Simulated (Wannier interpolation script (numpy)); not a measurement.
# Spin Hall conductance of a buckled honeycomb sheet of Bi

Buckled honeycomb sheet of Bi, a = 4.354 Å in the plane, relaxed without spin–orbit coupling. Bands with spin–orbit coupling from PBE in the unnamed code were turned into Wannier functions on 4 × 4 × 1 k-points and interpolated to 140 × 140 × 1 for the sum, with Fermi occupations at 100 K. The spin points along the normal z, the current along x and the field along y; exchanging x and y turns the sign.

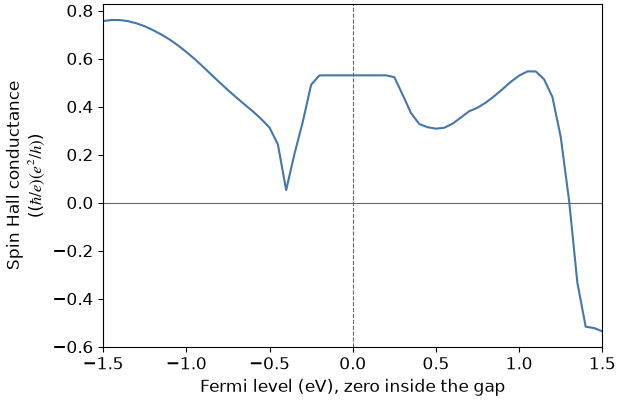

With the Fermi level in the gap the spin Hall conductance is 0.53 (ħ/e)(e²/h). The Z₂ index of the filled bands is 1, so at this level of theory the sheet is a quantum spin Hall insulator. If the spin along the normal were conserved, the plateau would lie at exactly 1 in size; spin–orbit mixing and small errors of the model move it. Functionals of this kind can err on the order of bands near so small a gap, so a hybrid functional may find an ordinary insulator. The curve lies farthest from zero at −1.45 eV, with 0.76 (ħ/e)(e²/h). The horizontal axis shifts the Fermi level through fixed bands, a rough stand-in for doping or alloying. This is the intrinsic part alone; skew scattering and side jump are left out. Whether such a sheet can be made isn't tested here.

Unless a measurement is named, the values are calculated.

Measured cost: 1.5 s on 4 threads of Intel Xeon Platinum 8488C (Sapphire Rapids), shared host (Wannier interpolation script, sums over meshes up to 140×140×1, PBE, spin-orbit, Bi, 2 atoms, k-mesh 4×4×1, cutoff 420 eV). The earlier runs whose files it reads are not counted.
